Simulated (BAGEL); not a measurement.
# AlFH2S (SMILES [F][AlH][SH]) at FCI/STO-3G (density fitting with cc-pvqz-jkfit)

What is the vertical singlet–triplet gap of AlFH2S at FCI/STO-3G (density fitting with cc-pvqz-jkfit)? 

The calculation is run with BAGEL 1.2.2.

### 1 The structure to begin with

AlFH2S has 5 atoms, charge 0, and is taken as a singlet. SMILES: `[F][AlH][SH]`. The coordinates come from a PBE0-D4/def2-TZVP relaxation.

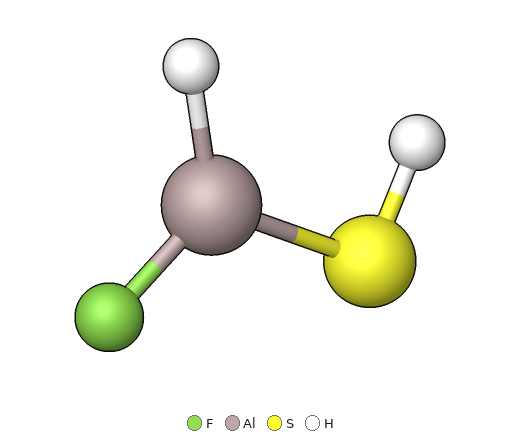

Viewed from a chosen angle; fluorine green, aluminium light grey, sulfur yellow, hydrogen white.

### 2 The energy at FCI/STO-3G (density fitting with cc-pvqz-jkfit)

fci.json

```json
{ "bagel" : [

{
  "title" : "molecule",
  "basis" : "sto-3g",
  "df_basis" : "cc-pvqz-jkfit",
  "angstrom" : "true",
  "geometry" : [
    { "atom" : "F", "xyz" : [   -1.203500,   -1.535800,    0.877500 ] },
    { "atom" : "Al", "xyz" : [   -0.513900,   -0.309100,    0.024800 ] },
    { "atom" : "S", "xyz" : [    1.536100,    0.182600,    0.533500 ] },
    { "atom" : "H", "xyz" : [   -1.341100,    0.430400,   -1.085200 ] },
    { "atom" : "H", "xyz" : [    1.572300,    1.158200,   -0.392100 ] }
  ]
},
{
  "title" : "hf"
},
{
  "title" : "fci",
  "nstate" : 1,
  "ncore" : 11
}

]}
```

Command:

```console
BAGEL_NUM_THREADS=1 BAGEL fci.json > fci.out
```

Output:

```text
* using 1 threads per process

  ===============================================================
  ===============================================================

  *** Geometry ***

  { "atom" : "F", "xyz" : [     -2.274285,     -2.902241,      1.658235 ] },
  { "atom" : "Al", "xyz" : [     -0.971130,     -0.584114,      0.046865 ] },
  { "atom" : "S", "xyz" : [      2.902808,      0.345064,      1.008169 ] },
  { "atom" : "H", "xyz" : [     -2.534312,      0.813338,     -2.050731 ] },
  { "atom" : "H", "xyz" : [      2.971216,      2.188681,     -0.740962 ] },

  Number of auxiliary basis functions:      504

  Since a DF basis is specified, we compute 2- and 3-index integrals:
    o Being stored without compression. Storage requirement is 0.003 GB

  Number of basis functions:       25
  Number of electrons      :       40

    * METHOD: MOLECULE                             0.17

  *** RHF ***

  === Nuclear Repulsion ===
   130.7631620136

      * DIIS with orbital gradients will be used.

  === RHF iteration (sto-3g) ===
      0       -731.36326401          0.01868506           0.02
      1       -731.45345107          0.00412242           0.01
      2       -731.45757114          0.00084948           0.01
      3       -731.45786569          0.00015991           0.01
      4       -731.45787746          0.00005171           0.01
      5       -731.45787878          0.00000708           0.01
      6       -731.45787880          0.00000127           0.01
      7       -731.45787880          0.00000027           0.01
      8       -731.45787880          0.00000007           0.01
      9       -731.45787880          0.00000002           0.01
     10       -731.45787880          0.00000000           0.01
    * SCF iteration converged.

    * Permanent dipole moment:
           (    0.313996,    -0.306294,     0.446350) a.u.

    * METHOD: HF                                   0.23

  ---------------------------
        FCI calculation
  ---------------------------

  Performs exactly the same way as Knowles & Handy 1984 CPL

  o alpha-beta strings
      length:          4004
  o size of the space
      determinant space:  4008004
      spin-adapted space: 1002001

  o single displacement lists (alpha)
      length:        108108
  o single displacement lists (beta)
      length:        108108

     guess   0:   closed 111111111.....       open ..............

  === FCI iteration ===

      0  0      -731.45787880     1.80e-04      8.32
      1  0      -731.53626955     8.64e-05      8.10
      2  0      -731.54798068     4.18e-05      7.96
      3  0      -731.55040477     2.16e-05      8.20
      4  0      -731.55089126     9.95e-06      8.43
      5  0      -731.55101076     5.20e-06      8.35
      6  0      -731.55103745     2.57e-06      8.54
      7  0      -731.55104383     1.28e-06      8.44
      8  0      -731.55104534     5.65e-07      8.66
      9  0      -731.55104562     2.62e-07      8.55
     10  0      -731.55104568     1.18e-07      8.50
     11  0      -731.55104570     5.07e-08      9.11
     12  0      -731.55104570     2.48e-08      9.47
     13  0      -731.55104570     1.24e-08      8.70
     14  0      -731.55104570     5.85e-09      8.67
     15  0      -731.55104570     2.72e-09      8.62
     16  0      -731.55104570     1.32e-09      8.45
     17  0      -731.55104570     6.46e-10      8.57
     18  0      -731.55104570     2.84e-10      8.46
     19  0      -731.55104570     1.27e-10      8.38
    ** throwing out 1 trial vectors **
     20  0 *    -731.55104570     5.82e-11      7.63

     * ci vector, state   0, <S^2> = -0.0000
       222222222.....     0.9605560476
       2222222.2.2...    -0.0638356681

    * METHOD: FCI                                180.67

  ===============================================================
```

Run time: 3 min. Hardware: 1 thread of Arm Neoverse V1, shared host; peak memory 7.7 GiB.

### 3 The triplet

input.json

```json
{ "bagel" : [

{
  "title" : "molecule",
  "basis" : "sto-3g",
  "df_basis" : "cc-pvqz-jkfit",
  "angstrom" : true,
  "geometry" : [
    { "atom" : "F", "xyz" : [   -1.203500,   -1.535800,    0.877500 ] },
    { "atom" : "Al", "xyz" : [   -0.513900,   -0.309100,    0.024800 ] },
    { "atom" : "S", "xyz" : [    1.536100,    0.182600,    0.533500 ] },
    { "atom" : "H", "xyz" : [   -1.341100,    0.430400,   -1.085200 ] },
    { "atom" : "H", "xyz" : [    1.572300,    1.158200,   -0.392100 ] }
  ]
},
{ "title" : "hf" },
{ "title" : "fci", "nstate" : 1, "ncore" : 11, "nspin" : 2 }

]}
```

Command:

```console
BAGEL_NUM_THREADS=1 BAGEL input.json > input.out
```

Output:

```text
* using 1 threads per process

  ===============================================================
  ===============================================================

  *** Geometry ***

  { "atom" : "F", "xyz" : [     -2.274285,     -2.902241,      1.658235 ] },
  { "atom" : "Al", "xyz" : [     -0.971130,     -0.584114,      0.046865 ] },
  { "atom" : "S", "xyz" : [      2.902808,      0.345064,      1.008169 ] },
  { "atom" : "H", "xyz" : [     -2.534312,      0.813338,     -2.050731 ] },
  { "atom" : "H", "xyz" : [      2.971216,      2.188681,     -0.740962 ] },

  Number of auxiliary basis functions:      504

  Since a DF basis is specified, we compute 2- and 3-index integrals:
    o Being stored without compression. Storage requirement is 0.003 GB

  Number of basis functions:       25
  Number of electrons      :       40

    * METHOD: MOLECULE                             0.19

  *** RHF ***

  === Nuclear Repulsion ===
   130.7631620136

      * DIIS with orbital gradients will be used.

  === RHF iteration (sto-3g) ===
      0       -731.36326401          0.01868506           0.02
      1       -731.45345107          0.00412242           0.01
      2       -731.45757114          0.00084948           0.02
[... 7 lines of this table left out ...]
     10       -731.45787880          0.00000000           0.01
    * SCF iteration converged.

    * Permanent dipole moment:
           (    0.313996,    -0.306294,     0.446350) a.u.

    * METHOD: HF                                   0.23

  ---------------------------
        FCI calculation
  ---------------------------

  Performs exactly the same way as Knowles & Handy 1984 CPL

  o alpha-beta strings
      length:          4004
  o size of the space
      determinant space:  3006003
      spin-adapted space: 1756755

  o single displacement lists (alpha)
      length:         50050
  o single displacement lists (beta)
      length:        168168

[... 86 lines left out ...]
     58  0      -731.26854777     1.49e-09      6.36
    ** throwing out 1 trial vectors **
     59  0      -731.26854777     1.05e-09      6.36
    ** throwing out 1 trial vectors **
     60  0      -731.26854777     7.97e-10      6.28
    ** throwing out 1 trial vectors **
     61  0      -731.26854777     6.25e-10      6.28
    ** throwing out 1 trial vectors **
     62  0      -731.26854777     4.67e-10      6.35
    ** throwing out 1 trial vectors **
     63  0      -731.26854777     3.43e-10      6.26
    ** throwing out 1 trial vectors **
     64  0      -731.26854777     2.72e-10      6.30
    ** throwing out 1 trial vectors **
     65  0      -731.26854777     2.62e-10      6.30
    ** throwing out 1 trial vectors **
     66  0      -731.26854777     2.69e-10      6.36
    ** throwing out 1 trial vectors **
     67  0      -731.26854777     2.26e-10      6.33
    ** throwing out 1 trial vectors **
     68  0      -731.26854777     1.57e-10      6.38
    ** throwing out 1 trial vectors **
     69  0 *    -731.26854777     9.52e-11      5.81

     * ci vector, state   0, <S^2> = 2.0000
       22222222aa....    -0.9043455379
       2222222baaa...     0.1657686151
       2222222aaab...     0.1397230806
       2222a2222a....    -0.1247959845
       2222222a2.a...     0.0917337874
       2222222aaa..b.    -0.0795097678
       2222222baa..a.    -0.0765784151
       22a22222aba...     0.0730107318
       222222a2aab...     0.0530183248
       22a22222aab...     0.0525743408
       222222.2aa2...     0.0500407790

    * METHOD: FCI                                448.16

  ===============================================================
```

It took 7.5 min on 1 thread of Arm Neoverse V1, shared host; peak memory 5.8 GiB.

### 4 Summary of results

At FCI/STO-3G (density fitting with cc-pvqz-jkfit), 11 core orbitals frozen:

| quantity | value |
| --- | --- |
| singlet: total energy | -731.55105 Eh |
| triplet: total energy | -731.26855 Eh |
| vertical energy of the triplet above the singlet | 7.687 eV |

**Reading.** At this shape the triplet lies 7.69 eV (177 kcal/mol) above the singlet.
